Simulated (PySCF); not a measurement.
**Atomic calculation for Ge³⁺**

System: Ge³⁺, configuration 1s2 2s2 2p6 3s2 3p6 3d10 4s1, multiplicity 2.
Method: unrestricted wB97X-V, def2-TZVPPD, non-relativistic, point nucleus (PySCF).

The input:
```python
from pyscf import gto, scf, dft, mp, cc
import basis_set_exchange as bse
mol = gto.M(atom="Ge 0 0 0", charge=3, spin=1, symmetry="D2h",
            basis=gto.basis.parse(bse.get_basis("def2-TZVPPD", elements=["Ge"], fmt="nwchem")))
mf = dft.UKS(mol, xc="WB97X_V")
mf.irrep_nelec = {'Ag': (6, 5), 'B1g': (1, 1), 'B2g': (1, 1), 'B3g': (1, 1), 'B1u': (2, 2), 'B2u': (2, 2), 'B3u': (2, 2)}
mf.kernel()
```

The script is an equivalent of what the driver set up; the driver started from orbitals of its own, so the log can be shorter than this script's would be, and it computed the properties (radii, ⟨L²⟩, response) afterwards. It held the occupations shell by shell, which the script's counts by irreducible representation don't always enforce.

The program's output (extracts):
```
damping factor = 0
level_shift factor = 0
DIIS = <class 'pyscf.scf.diis.CDIIS'>
diis_start_cycle = 1
diis_space = 10
diis_damp = 0
SCF conv_tol = 1e-09
SCF conv_tol_grad = None
number electrons alpha = 15  beta = 14
XC functionals = WB97X_V
    N. Mardirossian and M. Head-Gordon.,  Phys. Chem. Chem. Phys. 16, 9904-9924 (2014)
NLC functional = WB97X_V
cycle= 1 E= -2074.62670965049  delta_E= -0.00505  |g|= 0.111  |ddm|= 0.121
cycle= 2 E= -2074.62705055128  delta_E= -0.000341  |g|= 0.095  |ddm|= 0.0892
cycle= 3 E= -2074.62807831156  delta_E= -0.00103  |g|= 0.00213  |ddm|= 0.0316
cycle= 4 E= -2074.62807946264  delta_E= -1.15e-06  |g|= 0.000118  |ddm|= 0.00551
cycle= 5 E= -2074.62807946755  delta_E= -4.9e-09  |g|= 4.69e-06  |ddm|= 0.000366
cycle= 6 E= -2074.62807946756  delta_E= -1.64e-11  |g|= 4.01e-07  |ddm|= 1.92e-05
converged SCF energy = -2074.62807946756  <S^2> = 0.75014254  2S+1 = 2.0001425
```

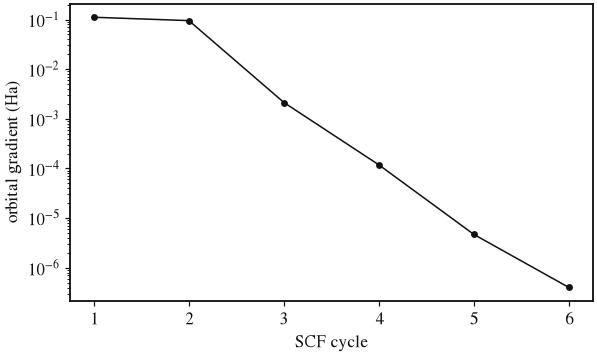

Fig. 1: Convergence: orbital gradient against the SCF cycle. The residual falls at every step. It goes from 0.11 to 4.0×10⁻⁷ in 6 steps.

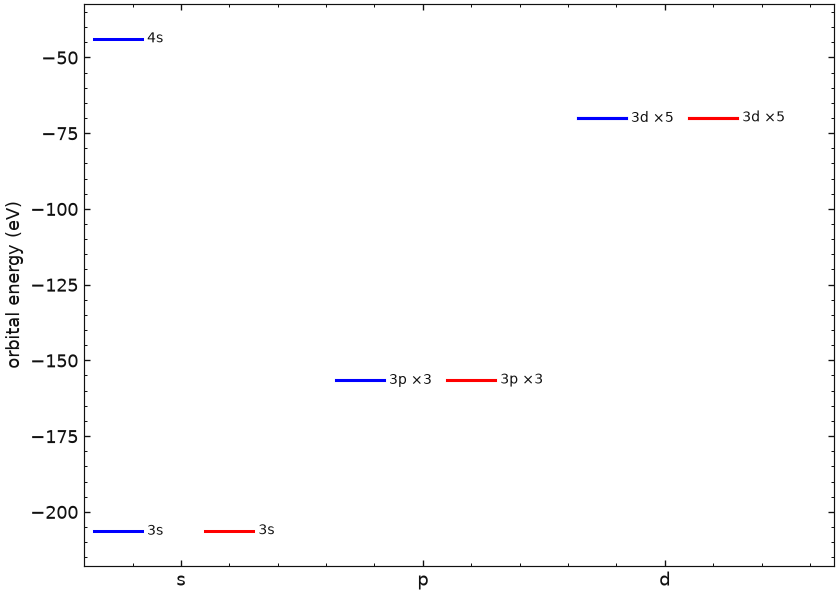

Fig. 2: Orbital energies of the mean field, from the top down to −206.4 eV, by angular momentum, α spin at the left of each column and β at the right; ×n counts the orbitals under one label. The highest filled orbital is 4s α at −43.8 eV, the lowest empty one s β at −34.6 eV.

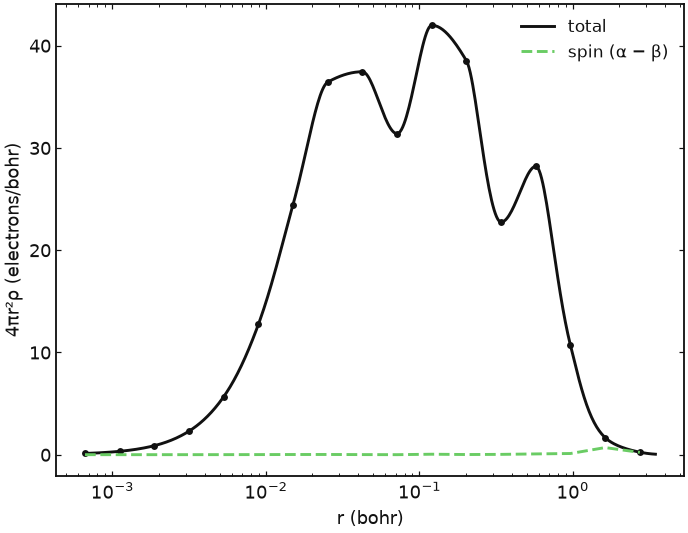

Fig. 3: Spherically averaged radial density 4πr²ρ of the mean field and its spin part; markers are the stored points, which are sparse, and the line is a monotone interpolation between them. The largest stored value is 42.0 electrons/bohr at r = 0.12 bohr. Root-mean-square radii of the shells: 2p 0.205, 2s 0.232, 3s 0.680, 3p 0.705, 3d 0.808, 4s 2.01 bohr.

Results in brief:

```
             quantity                      value
              outcome                  converged
         total energy         −2074.6281 hartree
       kinetic energy          2071.5300 hartree
                 ⟨S²⟩                      0.750
static polarisability                 6.82 bohr³
  C₆ of the like pair         15.1 hartree bohr⁶
       SCF iterations                          6
             hardware  1 CPU thread, shared host
             CPU time    3.6 s (integrals apart)
```
